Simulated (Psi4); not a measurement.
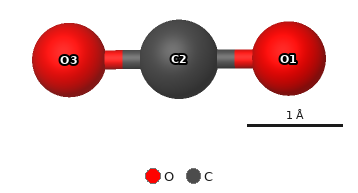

**Figure 1.** The structure (ball-and-stick view, seen on its broad side; atoms are numbered from 1 in the order of the input). Bond lengths as drawn: C–O 1.16 Å.

## Run report: CO2, property calculation

CO2, SMILES O=C=O, computed with PBE0/def2-TZVPP, RKS, dispersion D4 (Psi4 1.11).

The geometry was optimised with PBE0/def2-TZVP.

Input file (co2.py):
```python
import psi4

psi4.set_memory(3300000000)
psi4.set_num_threads(2)
psi4.core.set_output_file('output.dat', False)

mol = psi4.geometry("""
O     -0.68464777    -0.34006378    -2.05660028
C     -0.04242435    -0.02682277     0.00920108
O      0.59979907     0.28641823     2.07500999
units au
symmetry c1
""")

options = {'scf_type': 'df', 'dft_radial_points': 99, 'dft_spherical_points': 590}
psi4.set_options(options)

e_tot, wfn = psi4.energy('pbe0-d4/def2-TZVPP', molecule=mol, return_wfn=True)
psi4.oeprop(wfn, 'DIPOLE', 'MULLIKEN_CHARGES', 'LOWDIN_CHARGES', 'WIBERG_LOWDIN_INDICES')
print(f'total energy {e_tot:.8f} hartree = {e_tot * 27.211386:.5f} eV')
for k, v in sorted(psi4.core.scalar_variables().items()):
    print(f'{k:45s} {v:18.10f}')
```

Hardware: 2 threads of Intel Xeon @ 2.50GHz (Skylake/Cascade Lake), 189 GiB of memory available, shared host.

Run as:
```bash
python co2.py
```

Output:
```
=> Loading Basis Set <=

    Name: DEF2-TZVPP
    Role: ORBITAL
    Keyword: BASIS

   => PBE0-D4(BJ,EEQ)ATM: Empirical Dispersion <=

        a1 =       0.400856
        a2 =       5.029288
       alp =      16.000000
        s6 =       1.000000
        s8 =       1.200655
        s9 =       1.000000
        ga =       3.000000
        gc =       2.000000
        wf =       6.000000

         ---------------------------------------------------------
                                   SCF
                              RKS Reference
                        2 Threads,   3147 MiB Core
         ---------------------------------------------------------

  ==> Geometry <==

    Molecular point group: c1
    Full point group: C_inf_v

    Geometry (in Bohr), charge = 0, multiplicity = 1:

       Center              X                  Y                   Z               Mass
    ------------   -----------------  -----------------  -----------------  -----------------
         O            0.000000898887     0.000000003268    -2.185890539435    15.994914619570
         C            0.000000898887     0.000000003268    -0.000002593881    12.000000000000
         O           -0.000001573267    -0.000000005720     2.185892485465    15.994914619570

  Running in c1 symmetry.

  Rotational constants: A = ************  B =      0.39384  C =      0.39384 [cm^-1]
  Rotational constants: A = ************  B =  11807.16968  C =  11807.16968 [MHz]
  Nuclear repulsion =   58.557343432271722

  Charge       = 0
  Multiplicity = 1
  Electrons    = 22
  Nalpha       = 11
  Nbeta        = 11

  ==> Algorithm <==

  SCF Algorithm Type is DF.
  DIIS enabled.
  MOM disabled.
  Fractional occupation disabled.
  Guess Type is SAD.
  Energy threshold   = 1.00e-06
  Density threshold  = 1.00e-06
  Integral threshold = 1.00e-12

  ==> Primary Basis <==

  Basis Set: DEF2-TZVPP
    Blend: DEF2-TZVPP
    Number of shells: 33
    Number of basis functions: 93
    Number of Cartesian functions: 108
    Spherical Harmonics?: true
    Max angular momentum: 3

  ==> DFT Potential <==

   => LibXC <=

    Version 7.1.2

   => Composite Functional: PBE0-D4BJEEQATM <=

    PBE0-d4bjeeqatm Hyb-GGA Exchange-Correlation Functional

    Deriv               =              1
    GGA                 =           TRUE
    Meta                =          FALSE

    Exchange Hybrid     =           TRUE
    MP2 Hybrid          =          FALSE

   => Exchange Functionals <=

    0.7500   Perdew, Burke & Ernzerhof

   => Exact (HF) Exchange <=

    0.2500               HF

   => Correlation Functionals <=

    1.0000   Perdew, Burke & Ernzerhof

   => LibXC Density Thresholds  <==

    XC_HYB_GGA_XC_PBEH:  1.00E-15

   => Molecular Quadrature <=

    Radial Scheme          =       TREUTLER
    Pruning Scheme         =           NONE
    Nuclear Scheme         =       TREUTLER

    Blocking Scheme        =         OCTREE
    BS radius alpha        =              1
    Pruning alpha          =              1
    Radial Points          =             99
    Spherical Points       =            590
    Total Points           =         168580
    Total Blocks           =           1303
    Max Points             =            256
    Max Functions          =             92
    Weights Tolerance      =       1.00E-15

   => Loading Basis Set <=

    Name: (DEF2-TZVPP AUX)
    Role: JKFIT
    Keyword: DF_BASIS_SCF

  ==> Integral Setup <==

  DFHelper Memory: AOs need 0.017 GiB; user supplied 1.918 GiB.
  SCF_SUBTYPE=INCORE selected. In-core MEM_DF algorithm will be used.
  Using in-core AOs.

  ==> MemDFJK: Density-Fitted J/K Matrices <==

    J tasked:                   Yes
    K tasked:                   Yes
    wK tasked:                   No
    Memory [MiB]:              1963
    Algorithm:                 Core
    Schwarz Cutoff:           1E-12
    Mask sparsity (%):       0.7400
    Fitting Condition:        1E-10

   => Auxiliary Basis Set <=

  Basis Set: (DEF2-TZVPP AUX)
    Blend: DEF2-UNIVERSAL-JKFIT
    Number of shells: 75
    Number of basis functions: 229
    Number of Cartesian functions: 275
    Spherical Harmonics?: true
    Max angular momentum: 4

  Cached 100.0% of DFT collocation blocks in 0.387 [GiB].

  Minimum eigenvalue in the overlap matrix is 4.6486712798E-04.
  Reciprocal condition number of the overlap matrix is 8.6239091116E-05.
    Using symmetric orthogonalization.

  ==> Pre-Iterations <==

  SCF Guess: Superposition of Atomic Densities via on-the-fly atomic UHF (no occupation information).

   -------------------------
    Irrep   Nso     Nmo
   -------------------------
     A         93      93
   -------------------------
    Total      93      93
   -------------------------

  ==> Iterations <==

                           Total Energy        Delta E     RMS |[F,P]|

   @DF-RKS iter SAD:  -187.99054890171121   -1.87991e+02   0.00000e+00
   @DF-RKS iter   1:  -188.34517367906940   -3.54625e-01   6.67910e-03 DIIS/ADIIS
   @DF-RKS iter   2:  -188.22028655360208    1.24887e-01   9.31118e-03 DIIS/ADIIS
   @DF-RKS iter   3:  -188.46365261303868   -2.43366e-01   1.03269e-03 DIIS/ADIIS
   @DF-RKS iter   4:  -188.46733642446932   -3.68381e-03   8.68822e-05 DIIS
   @DF-RKS iter   5:  -188.46736125067454   -2.48262e-05   7.21121e-06 DIIS
   @DF-RKS iter   6:  -188.46736137330115   -1.22627e-07   7.02302e-07 DIIS
  Energy and wave function converged.

  ==> Post-Iterations <==

   Electrons on quadrature grid:
      Ntotal   =   22.0000000364 ; deviation = 3.640e-08

    Orbital Energies [Eh]
    ---------------------

    Doubly Occupied:

       1A    -19.289334     2A    -19.289318     3A    -10.409096
       4A     -1.198237     5A     -1.156428     6A     -0.587419
       7A     -0.543034     8A     -0.540877     9A     -0.540877
      10A     -0.392701    11A     -0.392701

    Virtual:

      12A      0.029859    13A      0.039542    14A      0.039542
      15A      0.177350    16A      0.196284    17A      0.196284
      18A      0.305813    19A      0.369793    20A      0.429761
      21A      0.440551    22A      0.440551    23A      0.593358
      24A      0.593358    25A      0.606694    26A      0.606694
      27A      0.724389    28A      0.825272    29A      0.965159
      30A      0.981839    31A      0.981839    32A      1.294371
      33A      1.321914    34A      1.321914    35A      1.350302
      36A      1.386986    37A      1.386986    38A      1.664751
      39A      1.664751    40A      1.691146    41A      1.906685
      42A      1.906685    43A      2.012481    44A      2.012481
      45A      2.243706    46A      2.434168    47A      2.581102
      48A      2.581102    49A      2.703512    50A      2.703512
      51A      2.755408    52A      2.755408    53A      2.837633
      54A      2.837633    55A      2.895609    56A      2.915138
      57A      2.915138    58A      3.051620    59A      3.324516
      60A      3.360146    61A      3.360146    62A      3.639684
      63A      3.816726    64A      3.816726    65A      4.838781
      66A      4.851746    67A      5.072048    68A      5.072048
      69A      5.142897    70A      5.142897    71A      5.199092
      72A      5.199092    73A      5.809678    74A      5.809678
      75A      6.043413    76A      6.155901    77A      6.155901
      78A      6.289587    79A      6.289587    80A      6.299749
      81A      6.299749    82A      6.444292    83A      6.444292
      84A      6.745094    85A      6.745094    86A      6.881961
      87A      7.022931    88A      7.022931    89A      7.403646
      90A      7.559782    91A     24.055622    92A     43.985321
      93A     44.138983

    Final Occupation by Irrep:
              A
    DOCC [    11 ]
    NA   [    11 ]
    NB   [    11 ]

  @DF-RKS Final Energy:  -188.46736137330115

   => Energetics <=

    Nuclear Repulsion Energy =             58.5573434322717219
    One-Electron Energy =                -373.2523624902914321
    Two-Electron Energy =                 143.2028117169425343
    DFT Exchange-Correlation Energy =     -16.9743546795830618
    Empirical Dispersion Energy =          -0.0007993526408906
    VV10 Nonlocal Energy =                  0.0000000000000000
    Total Energy =                       -188.4673613733011450

Computation Completed

Properties will be evaluated at   0.000000,   0.000000,   0.000000 [a0]

Properties computed using the SCF density matrix

 Multipole Moments:

 ------------------------------------------------------------------------------------
     Multipole            Electronic (a.u.)      Nuclear  (a.u.)        Total (a.u.)
 ------------------------------------------------------------------------------------

 L = 1.  Multiply by 2.5417464519 to convert [e a0] to [Debye]
 Dipole X            :          0.0000007           -0.0000000            0.0000007
 Dipole Y            :          0.0000000           -0.0000000            0.0000000
 Dipole Z            :         -0.0000640            0.0000000           -0.0000640
 Magnitude           :                                                    0.0000640

 ------------------------------------------------------------------------------------

	total time  =         12 seconds =       0.20 minutes

Properties will be evaluated at   0.000000,   0.000000,   0.000000 [a0]
OEProp: No title given, name of density matrix used for the following properties is 'SCF density'

 Multipole Moments:

 ------------------------------------------------------------------------------------
     Multipole            Electronic (a.u.)      Nuclear  (a.u.)        Total (a.u.)
 ------------------------------------------------------------------------------------

 L = 1.  Multiply by 2.5417464519 to convert [e a0] to [Debye]
 Dipole X            :          0.0000007           -0.0000000            0.0000007
 Dipole Y            :          0.0000000           -0.0000000            0.0000000
 Dipole Z            :         -0.0000640            0.0000000           -0.0000640
 Magnitude           :                                                    0.0000640

 ------------------------------------------------------------------------------------
  Mulliken Charges: (a.u.)
   Center  Symbol    Alpha    Beta     Spin     Total
       1     O     4.09867  4.09867  0.00000 -0.19733
       2     C     2.80265  2.80265  0.00000  0.39471
       3     O     4.09869  4.09869  0.00000 -0.19737

   Total alpha = 11.00000, Total beta = 11.00000, Total charge =  0.00000

  Lowdin Charges: (a.u.)
   Center  Symbol    Alpha    Beta     Spin     Total
       1     O     3.89508  3.89508  0.00000  0.20984
       2     C     3.20983  3.20983  0.00000 -0.41965
       3     O     3.89509  3.89509  0.00000  0.20981

  Total alpha = 11.00000, Total beta = 11.00000, Total charge =  0.00000

  Wiberg Bond Indices using Orthogonal Lowdin Orbitals:

  Irrep: 1 Size: 3 x 3

                 1                   2                   3

    1     0.00000000000000     2.91329141221460     0.29127113215983
    2     2.91329141221460     0.00000000000000     2.91326609960917
    3     0.29127113215983     2.91326609960917     0.00000000000000

  Atomic Valences:

 #  #
 Irrep: 1
      1:    3.204562544374432
      2:    5.826557511823765
      3:    3.204537231769000
```

Standard output:
```
total energy -188.46736137 hartree = -5128.45812 eV
CURRENT ENERGY                                   -188.4673613733
CURRENT REFERENCE ENERGY                         -188.4673613733
DD SOLVATION ENERGY                                 0.0000000000
DFT FUNCTIONAL TOTAL ENERGY                      -188.4665620207
DFT TOTAL ENERGY                                 -188.4673613733
DFT VV10 ENERGY                                     0.0000000000
DFT XC ENERGY                                     -16.9743546796
DISPERSION CORRECTION ENERGY                       -0.0007993526
GRID ELECTRONS ALPHA                               11.0000000182
GRID ELECTRONS BETA                                11.0000000182
GRID ELECTRONS TOTAL                               22.0000000364
NUCLEAR REPULSION ENERGY                           58.5573434323
ONE-ELECTRON ENERGY                              -373.2523624903
PBE0-D4(BJ,EEQ)ATM DISPERSION CORRECTION ENERGY      -0.0007993526
PCM POLARIZATION ENERGY                             0.0000000000
PE ENERGY                                           0.0000000000
SCF ITERATION ENERGY                             -188.4673613733
SCF ITERATIONS                                      6.0000000000
SCF TOTAL ENERGY                                 -188.4673613733
TWO-ELECTRON ENERGY                               143.2028117169
XC GRID RADIAL POINTS                              99.0000000000
XC GRID SPHERICAL POINTS                          590.0000000000
XC GRID TOTAL POINTS                           168580.0000000000
```

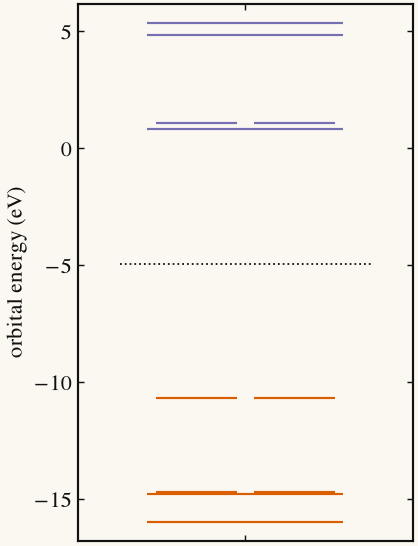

**Figure 2.** Orbital energies near the frontier; the dotted line parts filled from empty levels, and levels within 0.02 eV of each other stand side by side. Highest filled −10.69 eV, lowest empty 0.81 eV, 11.50 eV apart.

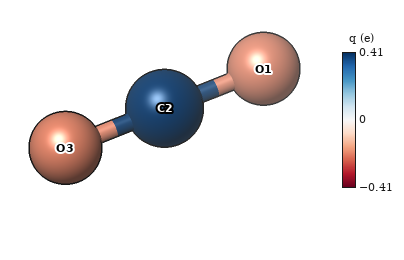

**Figure 3.** Mulliken charges, as the colour of each atom (ball-and-stick view, seen at an oblique angle; atoms are numbered from 1 in the order of the input). By element: O −0.20 and C +0.39 e.

Results in brief:

```csv
quantity,value
outcome,converged
total energy,−188.467361 hartree
dispersion energy,−0.000799 hartree
basis functions,93
HOMO,−10.69 eV
LUMO,0.81 eV
dipole moment,0.00 D
wall time,16 s (CPU time 26 s)
peak memory,0.63 GiB
```
